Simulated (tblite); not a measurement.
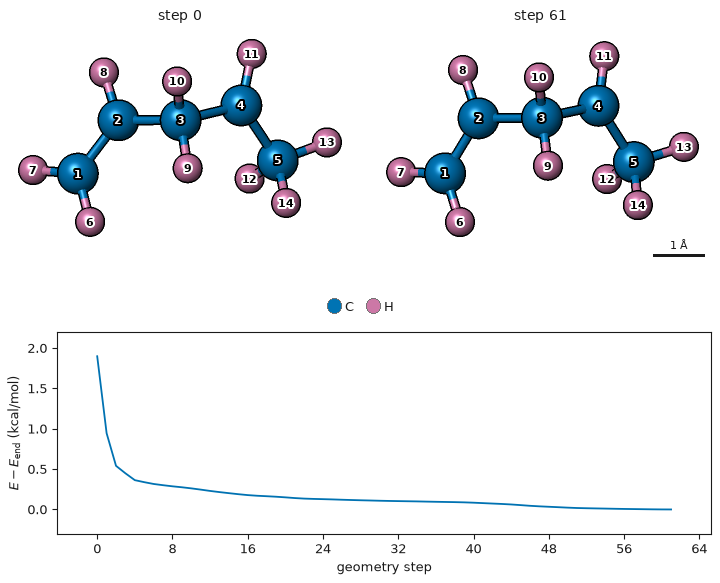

First and last geometry of a relaxation of C₅H₉ (multiplicity 2), with the history of the run. The picture is a ball-and-stick view, seen at a tilt.

All numbers below come from GFN2-xTB geometry optimisation, gas phase in tblite 0.8.0. 

What do the curves and the structures tell?

It converged. Over 61 geometry steps the energy falls by 1.90 kcal/mol. H6 moves most after the best rigid fit: 0.25 Å. By element the largest moves are H 0.25 Å, C 0.16 Å. Some distances before and after: C2–C3 1.479 → 1.508 Å, C1–C2 1.347 → 1.321 Å, C2–H8 1.103 → 1.082 Å, C3–C4 1.496 → 1.483 Å. Bond angles that change, for instance: C2–C3–C4 112.0° → 107.1°, C4–C3–H10 107.9° → 110.7°, C1–C2–H8 117.8° → 120.6°. Cost: 1.2 s on 1 thread of Intel(R) Xeon(R) Processor @ 2.50GHz, on a shared host.

| step | E − E(0), kcal/mol |
| --- | --- |
| 0 | 0.00 |
| 1 | -0.95 |
| 2 | -1.36 |
| 3 | -1.45 |
| 4 | -1.54 |
| 5 | -1.56 |
| 6 | -1.58 |
| 7 | -1.60 |
| 8 | -1.61 |
| 9 | -1.62 |
| 10 | -1.64 |
| 13 | -1.68 |
| 15 | -1.71 |
| 18 | -1.73 |
| 21 | -1.76 |
| 23 | -1.77 |
| 26 | -1.78 |
| 29 | -1.79 |
| 31 | -1.79 |
| 34 | -1.80 |
| 37 | -1.81 |
| 40 | -1.81 |
| 42 | -1.83 |
| 45 | -1.84 |
| 48 | -1.87 |
| 50 | -1.88 |
| 53 | -1.89 |
| 56 | -1.89 |
| 58 | -1.90 |
| 61 | -1.90 |
